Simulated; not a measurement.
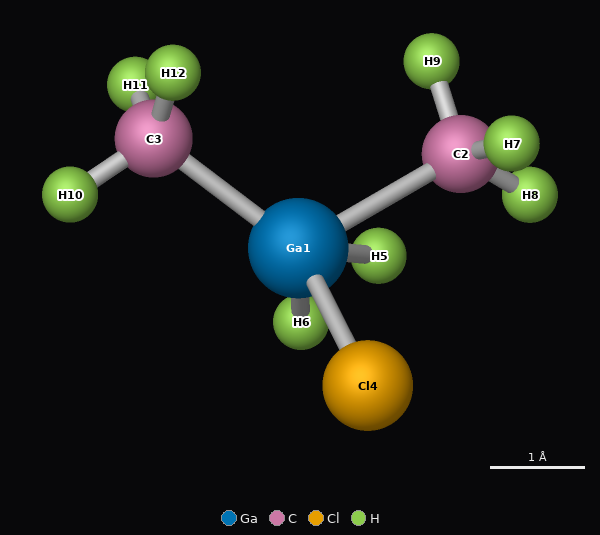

**Figure 1.** The input geometry (ball-and-stick view, seen at a tilt; atoms are numbered from 1 in the order of the input). Sticks mark near contacts. Bond lengths as drawn: Cl–Ga 2.18 Å, C–Ga 1.96 to 2.18 Å, C–H 1.11 Å and Ga–H 1.69 to 1.78 Å.

Molecular dynamics of C₂H₈ClGa (part 1 of 3)

C₂H₈ClGa, computed with RKS PBE-D4/def2-SVP.

It belongs to a series of runs on one base structure; here: dynamics from the highest image of the converged band. Figures and captions count atoms from 1; the log counts them from 0 in places.

Input:
```yaml
crystal:
  periodic: [false, false, false]
  atoms:
    - { symbol: Ga, position_ang: [-0.596609, 0.353726, 0.293456] }
    - { symbol: C, position_ang: [1.452557, -0.237097, 0.766411] }
    - { symbol: C, position_ang: [-1.063087, 0.149499, -1.597002] }
    - { symbol: Cl, position_ang: [-1.08237, 2.063821, 1.554876] }
    - { symbol: H, position_ang: [0.137806, -0.869742, 1.195545] }
    - { symbol: H, position_ang: [-0.935527, -1.094442, 1.265017] }
    - { symbol: H, position_ang: [1.858367, 0.795634, 0.800369] }
    - { symbol: H, position_ang: [1.805582, -0.719507, 1.703607] }
    - { symbol: H, position_ang: [1.875623, -0.784302, -0.097943] }
    - { symbol: H, position_ang: [-2.152391, 0.283031, -1.737374] }
    - { symbol: H, position_ang: [-0.76995, -0.85643, -1.954294] }
    - { symbol: H, position_ang: [-0.530101, 0.915908, -2.19267] }
basis:
  gaussian: { orbitals: def2-SVP }
hamiltonian:
  xc: pbe
  dispersion: d4
md:
  timestep: 0.5
  n_steps: 200
  ensemble: nve
  temperature: 100.0
  initial_velocities: maxwell_boltzmann
  seed: 2787
```

Run as:
```bash
dft run input.yaml --threads 2 --pin off --max-ram 3072MiB --backend cpu --events-out ev --progress --plain --runs-dir out
```

The program's output:
```
Engine: dft, x86_64-unknown-linux-gnu
Functional definition: PBE
  parameter kappa = 0.804
  parameter beta = 0.06672455060314922
  exchange = pbe_x(kappa = kappa, mu = beta*pi^2/3)
  correlation = pbe_c(beta = beta)
1330 factors; their error is unknown
mean field evaluation 1: about -67061.7628 eV, gradient 8.0e1 eV
mean field evaluation 2: about -67035.0764 eV, gradient 1.2e2 eV
mean field evaluation 4: about -67076.1425 eV, gradient 6.3e0 eV
mean field evaluation 8: about -67076.2602 eV, gradient 1.6e-1 eV
mean field evaluation 16: about -67076.2040 eV, gradient 2.7e-4 eV
mean field -67076.20396148 eV, -2465.0050297004 hartree, gradient 3.0e-5 eV, S^2 0.000000; 0 other end points of the search recorded, 0 dependent functions left out
the calculation of the forces begins
reference -67076.20400219 eV, -2465.0050311965 hartree; 34, 34 occupied and 84, 84 virtual orbitals, 1330 factors
md step     0: t =     0.00 fs  T =   100.0 K  F+E_penalty+E_count = -67076.45236521 eV  E_kin = 0.129260 eV  conserved = -67076.32310521 eV  (27 SCF iters)
these checks for a lower state are left out or cut short: starts, cluster_reference, orbital_swaps, neighbouring_geometries, increment
1330 factors; their error is unknown
mean field -67076.19943441 eV, -2465.0048633337 hartree, gradient 1.1e-5 eV, S^2 0.000000; 0 other end points of the search recorded, 0 dependent functions left out
the calculation of the forces begins
reference -67076.19947509 eV, -2465.0048648287 hartree; 34, 34 occupied and 84, 84 virtual orbitals, 1330 factors
md step     1: t =     0.50 fs  T =    96.6 K  F+E_penalty+E_count = -67076.44792315 eV  E_kin = 0.124897 eV  conserved = -67076.32302569 eV  (31 SCF iters)
[... from here on the SCF iterations and repeated set-up lines of each step are left out, up to the last step ...]
md step     2: t =     1.00 fs  T =    87.5 K  F+E_penalty+E_count = -67076.43595266 eV  E_kin = 0.113129 eV  conserved = -67076.32282416 eV  (31 SCF iters)
md step     3: t =     1.50 fs  T =    75.1 K  F+E_penalty+E_count = -67076.41960807 eV  E_kin = 0.097044 eV  conserved = -67076.32256457 eV  (31 SCF iters)
md step     4: t =     2.00 fs  T =    62.4 K  F+E_penalty+E_count = -67076.40296457 eV  E_kin = 0.080639 eV  conserved = -67076.32232543 eV  (31 SCF iters)
md step     5: t =     2.50 fs  T =    52.3 K  F+E_penalty+E_count = -67076.38978646 eV  E_kin = 0.067611 eV  conserved = -67076.32217516 eV  (31 SCF iters)
md step     6: t =     3.00 fs  T =    46.6 K  F+E_penalty+E_count = -67076.38244879 eV  E_kin = 0.060297 eV  conserved = -67076.32215195 eV  (31 SCF iters)
md step     7: t =     3.50 fs  T =    45.7 K  F+E_penalty+E_count = -67076.38133332 eV  E_kin = 0.059080 eV  conserved = -67076.32225320 eV  (31 SCF iters)
md step     8: t =     4.00 fs  T =    48.3 K  F+E_penalty+E_count = -67076.38486431 eV  E_kin = 0.062426 eV  conserved = -67076.32243870 eV  (31 SCF iters)
md step     9: t =     4.50 fs  T =    52.2 K  F+E_penalty+E_count = -67076.39013685 eV  E_kin = 0.067491 eV  conserved = -67076.32264588 eV  (31 SCF iters)
md step    10: t =     5.00 fs  T =    55.0 K  F+E_penalty+E_count = -67076.39391089 eV  E_kin = 0.071104 eV  conserved = -67076.32280723 eV  (31 SCF iters)
md step    11: t =     5.50 fs  T =    54.8 K  F+E_penalty+E_count = -67076.39367446 eV  E_kin = 0.070805 eV  conserved = -67076.32286989 eV  (31 SCF iters)
md step    12: t =     6.00 fs  T =    50.8 K  F+E_penalty+E_count = -67076.38847987 eV  E_kin = 0.065671 eV  conserved = -67076.32280916 eV  (31 SCF iters)
md step    13: t =     6.50 fs  T =    43.9 K  F+E_penalty+E_count = -67076.37932395 eV  E_kin = 0.056686 eV  conserved = -67076.32263806 eV  (31 SCF iters)
md step    14: t =     7.00 fs  T =    36.0 K  F+E_penalty+E_count = -67076.36892448 eV  E_kin = 0.046516 eV  conserved = -67076.32240894 eV  (30 SCF iters)
md step    15: t =     7.50 fs  T =    29.9 K  F+E_penalty+E_count = -67076.36088288 eV  E_kin = 0.038682 eV  conserved = -67076.32220135 eV  (31 SCF iters)
md step    16: t =     8.00 fs  T =    28.1 K  F+E_penalty+E_count = -67076.35843500 eV  E_kin = 0.036340 eV  conserved = -67076.32209505 eV  (31 SCF iters)
md step    17: t =     8.50 fs  T =    31.8 K  F+E_penalty+E_count = -67076.36321437 eV  E_kin = 0.041077 eV  conserved = -67076.32213708 eV  (29 SCF iters)
md step    18: t =     9.00 fs  T =    40.4 K  F+E_penalty+E_count = -67076.37453811 eV  E_kin = 0.052221 eV  conserved = -67076.32231743 eV  (31 SCF iters)
md step    19: t =     9.50 fs  T =    51.8 K  F+E_penalty+E_count = -67076.38956644 eV  E_kin = 0.066995 eV  conserved = -67076.32257141 eV  (31 SCF iters)
md step    20: t =    10.00 fs  T =    63.1 K  F+E_penalty+E_count = -67076.40430603 eV  E_kin = 0.081500 eV  conserved = -67076.32280593 eV  (29 SCF iters)
md step    21: t =    10.50 fs  T =    71.3 K  F+E_penalty+E_count = -67076.41505492 eV  E_kin = 0.092118 eV  conserved = -67076.32293672 eV  (30 SCF iters)
md step    22: t =    11.00 fs  T =    74.9 K  F+E_penalty+E_count = -67076.41972190 eV  E_kin = 0.096804 eV  conserved = -67076.32291790 eV  (30 SCF iters)
md step    23: t =    11.50 fs  T =    74.1 K  F+E_penalty+E_count = -67076.41855559 eV  E_kin = 0.095801 eV  conserved = -67076.32275415 eV  (30 SCF iters)
md step    24: t =    12.00 fs  T =    70.9 K  F+E_penalty+E_count = -67076.41408283 eV  E_kin = 0.091587 eV  conserved = -67076.32249610 eV  (30 SCF iters)
md step    25: t =    12.50 fs  T =    68.2 K  F+E_penalty+E_count = -67076.41033121 eV  E_kin = 0.088111 eV  conserved = -67076.32222002 eV  (30 SCF iters)
md step    26: t =    13.00 fs  T =    69.3 K  F+E_penalty+E_count = -67076.41163300 eV  E_kin = 0.089629 eV  conserved = -67076.32200420 eV  (30 SCF iters)
md step    27: t =    13.50 fs  T =    77.0 K  F+E_penalty+E_count = -67076.42140326 eV  E_kin = 0.099500 eV  conserved = -67076.32190376 eV  (30 SCF iters)
md step    28: t =    14.00 fs  T =    92.3 K  F+E_penalty+E_count = -67076.44127683 eV  E_kin = 0.119342 eV  conserved = -67076.32193523 eV  (30 SCF iters)
md step    29: t =    14.50 fs  T =   115.1 K  F+E_penalty+E_count = -67076.47084129 eV  E_kin = 0.148764 eV  conserved = -67076.32207729 eV  (30 SCF iters)
md step    30: t =    15.00 fs  T =   143.7 K  F+E_penalty+E_count = -67076.50797498 eV  E_kin = 0.185692 eV  conserved = -67076.32228334 eV  (30 SCF iters)
md step    31: t =    15.50 fs  T =   175.7 K  F+E_penalty+E_count = -67076.54959770 eV  E_kin = 0.227098 eV  conserved = -67076.32250011 eV  (30 SCF iters)
md step    32: t =    16.00 fs  T =   208.8 K  F+E_penalty+E_count = -67076.59253839 eV  E_kin = 0.269852 eV  conserved = -67076.32268643 eV  (30 SCF iters)
md step    33: t =    16.50 fs  T =   240.9 K  F+E_penalty+E_count = -67076.63422872 eV  E_kin = 0.311404 eV  conserved = -67076.32282462 eV  (30 SCF iters)
md step    34: t =    17.00 fs  T =   270.8 K  F+E_penalty+E_count = -67076.67302306 eV  E_kin = 0.350096 eV  conserved = -67076.32292657 eV  (30 SCF iters)
md step    35: t =    17.50 fs  T =   297.9 K  F+E_penalty+E_count = -67076.70806063 eV  E_kin = 0.385035 eV  conserved = -67076.32302595 eV  (30 SCF iters)
md step    36: t =    18.00 fs  T =   321.5 K  F+E_penalty+E_count = -67076.73877812 eV  E_kin = 0.415623 eV  conserved = -67076.32315559 eV  (30 SCF iters, 3 dispersion substeps)
md step    37: t =    18.50 fs  T =   341.3 K  F+E_penalty+E_count = -67076.76441790 eV  E_kin = 0.441108 eV  conserved = -67076.32331009 eV  (29 SCF iters, 3 dispersion substeps)
md step    38: t =    19.00 fs  T =   356.4 K  F+E_penalty+E_count = -67076.78410051 eV  E_kin = 0.460687 eV  conserved = -67076.32341367 eV  (30 SCF iters, 3 dispersion substeps)
md step    39: t =    19.50 fs  T =   367.1 K  F+E_penalty+E_count = -67076.79786072 eV  E_kin = 0.474516 eV  conserved = -67076.32334451 eV  (29 SCF iters, 3 dispersion substeps)
md step    40: t =    20.00 fs  T =   375.4 K  F+E_penalty+E_count = -67076.80823560 eV  E_kin = 0.485191 eV  conserved = -67076.32304509 eV  (29 SCF iters, 3 dispersion substeps)
md step    41: t =    20.50 fs  T =   385.4 K  F+E_penalty+E_count = -67076.82082940 eV  E_kin = 0.498183 eV  conserved = -67076.32264654 eV  (28 SCF iters, 3 dispersion substeps)
md step    42: t =    21.00 fs  T =   402.1 K  F+E_penalty+E_count = -67076.84219479 eV  E_kin = 0.519751 eV  conserved = -67076.32244373 eV  (28 SCF iters, 3 dispersion substeps)
md step    43: t =    21.50 fs  T =   427.7 K  F+E_penalty+E_count = -67076.87554425 eV  E_kin = 0.552887 eV  conserved = -67076.32265721 eV  (29 SCF iters, 3 dispersion substeps)
md step    44: t =    22.00 fs  T =   459.9 K  F+E_penalty+E_count = -67076.91770228 eV  E_kin = 0.594511 eV  conserved = -67076.32319163 eV  (28 SCF iters, 3 dispersion substeps)
md step    45: t =    22.50 fs  T =   492.7 K  F+E_penalty+E_count = -67076.96053214 eV  E_kin = 0.636829 eV  conserved = -67076.32370282 eV  (28 SCF iters, 3 dispersion substeps)
md step    46: t =    23.00 fs  T =   519.9 K  F+E_penalty+E_count = -67076.99593997 eV  E_kin = 0.672045 eV  conserved = -67076.32389451 eV  (29 SCF iters, 3 dispersion substeps)
md step    47: t =    23.50 fs  T =   538.9 K  F+E_penalty+E_count = -67077.02031141 eV  E_kin = 0.696589 eV  conserved = -67076.32372271 eV  (30 SCF iters, 3 dispersion substeps)
md step    48: t =    24.00 fs  T =   550.9 K  F+E_penalty+E_count = -67077.03539251 eV  E_kin = 0.712040 eV  conserved = -67076.32335292 eV  (29 SCF iters, 3 dispersion substeps)
md step    49: t =    24.50 fs  T =   559.4 K  F+E_penalty+E_count = -67077.04604419 eV  E_kin = 0.723048 eV  conserved = -67076.32299641 eV  (29 SCF iters, 3 dispersion substeps)
md step    50: t =    25.00 fs  T =   568.2 K  F+E_penalty+E_count = -67077.05717525 eV  E_kin = 0.734391 eV  conserved = -67076.32278429 eV  (29 SCF iters, 3 dispersion substeps)
md step    51: t =    25.50 fs  T =   579.5 K  F+E_penalty+E_count = -67077.07173432 eV  E_kin = 0.748997 eV  conserved = -67076.32273720 eV  (29 SCF iters, 3 dispersion substeps)
md step    52: t =    26.00 fs  T =   593.8 K  F+E_penalty+E_count = -67077.09029729 eV  E_kin = 0.767496 eV  conserved = -67076.32280092 eV  (29 SCF iters, 3 dispersion substeps)
md step    53: t =    26.50 fs  T =   610.3 K  F+E_penalty+E_count = -67077.11180159 eV  E_kin = 0.788905 eV  conserved = -67076.32289691 eV  (29 SCF iters, 3 dispersion substeps)
md step    54: t =    27.00 fs  T =   628.0 K  F+E_penalty+E_count = -67077.13469179 eV  E_kin = 0.811731 eV  conserved = -67076.32296040 eV  (29 SCF iters, 3 dispersion substeps)
md step    55: t =    27.50 fs  T =   645.9 K  F+E_penalty+E_count = -67077.15788767 eV  E_kin = 0.834927 eV  conserved = -67076.32296101 eV  (29 SCF iters, 3 dispersion substeps)
md step    56: t =    28.00 fs  T =   664.0 K  F+E_penalty+E_count = -67077.18124636 eV  E_kin = 0.858337 eV  conserved = -67076.32290931 eV  (29 SCF iters, 3 dispersion substeps)
md step    57: t =    28.50 fs  T =   682.8 K  F+E_penalty+E_count = -67077.20540384 eV  E_kin = 0.882550 eV  conserved = -67076.32285343 eV  (29 SCF iters, 3 dispersion substeps)
md step    58: t =    29.00 fs  T =   702.6 K  F+E_penalty+E_count = -67077.23104671 eV  E_kin = 0.908180 eV  conserved = -67076.32286635 eV  (29 SCF iters, 3 dispersion substeps)
md step    59: t =    29.50 fs  T =   723.2 K  F+E_penalty+E_count = -67077.25783704 eV  E_kin = 0.934823 eV  conserved = -67076.32301434 eV  (29 SCF iters, 3 dispersion substeps)
md step    60: t =    30.00 fs  T =   742.8 K  F+E_penalty+E_count = -67077.28345134 eV  E_kin = 0.960133 eV  conserved = -67076.32331798 eV  (28 SCF iters, 3 dispersion substeps)
md step    61: t =    30.50 fs  T =   757.9 K  F+E_penalty+E_count = -67077.30336101 eV  E_kin = 0.979653 eV  conserved = -67076.32370839 eV  (28 SCF iters, 3 dispersion substeps)
md step    62: t =    31.00 fs  T =   764.3 K  F+E_penalty+E_count = -67077.31196802 eV  E_kin = 0.987954 eV  conserved = -67076.32401380 eV  (28 SCF iters, 3 dispersion substeps)
md step    63: t =    31.50 fs  T =   759.1 K  F+E_penalty+E_count = -67077.30522967 eV  E_kin = 0.981218 eV  conserved = -67076.32401133 eV  (27 SCF iters, 3 dispersion substeps)
md step    64: t =    32.00 fs  T =   743.0 K  F+E_penalty+E_count = -67077.28391233 eV  E_kin = 0.960351 eV  conserved = -67076.32356087 eV  (28 SCF iters, 3 dispersion substeps)
md step    65: t =    32.50 fs  T =   721.6 K  F+E_penalty+E_count = -67077.25546138 eV  E_kin = 0.932698 eV  conserved = -67076.32276308 eV  (28 SCF iters, 3 dispersion substeps)
md step    66: t =    33.00 fs  T =   704.2 K  F+E_penalty+E_count = -67077.23228048 eV  E_kin = 0.910294 eV  conserved = -67076.32198653 eV  (28 SCF iters, 3 dispersion substeps)
md step    67: t =    33.50 fs  T =   699.8 K  F+E_penalty+E_count = -67077.22619722 eV  E_kin = 0.904545 eV  conserved = -67076.32165225 eV  (28 SCF iters, 3 dispersion substeps)
md step    68: t =    34.00 fs  T =   712.0 K  F+E_penalty+E_count = -67077.24230312 eV  E_kin = 0.920390 eV  conserved = -67076.32191328 eV  (27 SCF iters, 3 dispersion substeps)
md step    69: t =    34.50 fs  T =   738.1 K  F+E_penalty+E_count = -67077.27667693 eV  E_kin = 0.954119 eV  conserved = -67076.32255781 eV  (27 SCF iters, 3 dispersion substeps)
md step    70: t =    35.00 fs  T =   770.7 K  F+E_penalty+E_count = -67077.31939327 eV  E_kin = 0.996172 eV  conserved = -67076.32322166 eV  (27 SCF iters, 3 dispersion substeps)
md step    71: t =    35.50 fs  T =   801.7 K  F+E_penalty+E_count = -67077.35989004 eV  E_kin = 1.036236 eV  conserved = -67076.32365392 eV  (28 SCF iters, 3 dispersion substeps)
md step    72: t =    36.00 fs  T =   825.5 K  F+E_penalty+E_count = -67077.39088483 eV  E_kin = 1.067084 eV  conserved = -67076.32380097 eV  (27 SCF iters, 3 dispersion substeps)
md step    73: t =    36.50 fs  T =   840.0 K  F+E_penalty+E_count = -67077.40946010 eV  E_kin = 1.085730 eV  conserved = -67076.32373060 eV  (28 SCF iters, 3 dispersion substeps)
md step    74: t =    37.00 fs  T =   845.4 K  F+E_penalty+E_count = -67077.41623688 eV  E_kin = 1.092700 eV  conserved = -67076.32353689 eV  (28 SCF iters, 3 dispersion substeps)
md step    75: t =    37.50 fs  T =   843.8 K  F+E_penalty+E_count = -67077.41401215 eV  E_kin = 1.090721 eV  conserved = -67076.32329068 eV  (28 SCF iters, 3 dispersion substeps)
md step    76: t =    38.00 fs  T =   838.3 K  F+E_penalty+E_count = -67077.40664079 eV  E_kin = 1.083607 eV  conserved = -67076.32303383 eV  (29 SCF iters, 3 dispersion substeps)
md step    77: t =    38.50 fs  T =   832.1 K  F+E_penalty+E_count = -67077.39831265 eV  E_kin = 1.075523 eV  conserved = -67076.32278981 eV  (29 SCF iters, 3 dispersion substeps)
md step    78: t =    39.00 fs  T =   828.2 K  F+E_penalty+E_count = -67077.39308754 eV  E_kin = 1.070504 eV  conserved = -67076.32258338 eV  (29 SCF iters, 3 dispersion substeps)
md step    79: t =    39.50 fs  T =   829.3 K  F+E_penalty+E_count = -67077.39445275 eV  E_kin = 1.072007 eV  conserved = -67076.32244572 eV  (28 SCF iters, 3 dispersion substeps)
md step    80: t =    40.00 fs  T =   837.3 K  F+E_penalty+E_count = -67077.40475881 eV  E_kin = 1.082336 eV  conserved = -67076.32242290 eV  (28 SCF iters, 3 dispersion substeps)
md step    81: t =    40.50 fs  T =   852.5 K  F+E_penalty+E_count = -67077.42449497 eV  E_kin = 1.101934 eV  conserved = -67076.32256061 eV  (29 SCF iters, 3 dispersion substeps)
md step    82: t =    41.00 fs  T =   873.2 K  F+E_penalty+E_count = -67077.45163398 eV  E_kin = 1.128761 eV  conserved = -67076.32287309 eV  (29 SCF iters, 3 dispersion substeps)
md step    83: t =    41.50 fs  T =   896.0 K  F+E_penalty+E_count = -67077.48152316 eV  E_kin = 1.158221 eV  conserved = -67076.32330264 eV  (29 SCF iters, 3 dispersion substeps)
md step    84: t =    42.00 fs  T =   916.2 K  F+E_penalty+E_count = -67077.50791125 eV  E_kin = 1.184218 eV  conserved = -67076.32369280 eV  (29 SCF iters, 3 dispersion substeps)
md step    85: t =    42.50 fs  T =   929.6 K  F+E_penalty+E_count = -67077.52542915 eV  E_kin = 1.201611 eV  conserved = -67076.32381803 eV  (29 SCF iters, 3 dispersion substeps)
md step    86: t =    43.00 fs  T =   935.7 K  F+E_penalty+E_count = -67077.53294851 eV  E_kin = 1.209440 eV  conserved = -67076.32350846 eV  (28 SCF iters, 3 dispersion substeps)
md step    87: t =    43.50 fs  T =   938.5 K  F+E_penalty+E_count = -67077.53588842 eV  E_kin = 1.213056 eV  conserved = -67076.32283269 eV  (27 SCF iters, 3 dispersion substeps)
md step    88: t =    44.00 fs  T =   945.9 K  F+E_penalty+E_count = -67077.54489173 eV  E_kin = 1.222726 eV  conserved = -67076.32216601 eV  (28 SCF iters, 3 dispersion substeps)
md step    89: t =    44.50 fs  T =   965.6 K  F+E_penalty+E_count = -67077.57012340 eV  E_kin = 1.248152 eV  conserved = -67076.32197151 eV  (28 SCF iters, 3 dispersion substeps)
md step    90: t =    45.00 fs  T =   999.6 K  F+E_penalty+E_count = -67077.61449842 eV  E_kin = 1.292082 eV  conserved = -67076.32241601 eV  (28 SCF iters, 3 dispersion substeps)
md step    91: t =    45.50 fs  T =  1042.9 K  F+E_penalty+E_count = -67077.67124987 eV  E_kin = 1.348019 eV  conserved = -67076.32323097 eV  (28 SCF iters, 3 dispersion substeps)
md step    92: t =    46.00 fs  T =  1086.0 K  F+E_penalty+E_count = -67077.72777857 eV  E_kin = 1.403805 eV  conserved = -67076.32397316 eV  (28 SCF iters, 3 dispersion substeps)
md step    93: t =    46.50 fs  T =  1120.1 K  F+E_penalty+E_count = -67077.77219315 eV  E_kin = 1.447831 eV  conserved = -67076.32436197 eV  (28 SCF iters, 3 dispersion substeps)
md step    94: t =    47.00 fs  T =  1139.8 K  F+E_penalty+E_count = -67077.79772685 eV  E_kin = 1.473354 eV  conserved = -67076.32437335 eV  (28 SCF iters, 3 dispersion substeps)
md step    95: t =    47.50 fs  T =  1144.5 K  F+E_penalty+E_count = -67077.80344163 eV  E_kin = 1.479317 eV  conserved = -67076.32412439 eV  (28 SCF iters, 3 dispersion substeps)
md step    96: t =    48.00 fs  T =  1136.4 K  F+E_penalty+E_count = -67077.79264524 eV  E_kin = 1.468895 eV  conserved = -67076.32375024 eV  (29 SCF iters, 3 dispersion substeps)
md step    97: t =    48.50 fs  T =  1119.9 K  F+E_penalty+E_count = -67077.77089037 eV  E_kin = 1.447550 eV  conserved = -67076.32334054 eV  (29 SCF iters, 3 dispersion substeps)
md step    98: t =    49.00 fs  T =  1099.8 K  F+E_penalty+E_count = -67077.74452614 eV  E_kin = 1.421584 eV  conserved = -67076.32294260 eV  (29 SCF iters, 3 dispersion substeps)
md step    99: t =    49.50 fs  T =  1081.0 K  F+E_penalty+E_count = -67077.71985455 eV  E_kin = 1.397270 eV  conserved = -67076.32258478 eV  (28 SCF iters, 3 dispersion substeps)
md step   100: t =    50.00 fs  T =  1067.8 K  F+E_penalty+E_count = -67077.70258381 eV  E_kin = 1.380285 eV  conserved = -67076.32229848 eV  (29 SCF iters, 3 dispersion substeps)
md step   101: t =    50.50 fs  T =  1063.8 K  F+E_penalty+E_count = -67077.69725900 eV  E_kin = 1.375129 eV  conserved = -67076.32212986 eV  (29 SCF iters, 3 dispersion substeps)
md step   102: t =    51.00 fs  T =  1071.0 K  F+E_penalty+E_count = -67077.70651032 eV  E_kin = 1.384376 eV  conserved = -67076.32213422 eV  (29 SCF iters, 3 dispersion substeps)
md step   103: t =    51.50 fs  T =  1089.2 K  F+E_penalty+E_count = -67077.73020658 eV  E_kin = 1.407852 eV  conserved = -67076.32235411 eV  (29 SCF iters, 3 dispersion substeps)
```

The PBE-D4/def2-SVP dynamics run behind this (12 atoms in its input) needed 6.7 min of wall time on 2 threads of Intel Xeon Platinum 8488C (Sapphire Rapids), with a peak memory of 0.18 GiB. The host was shared, so the time is rough. The program was a development build.
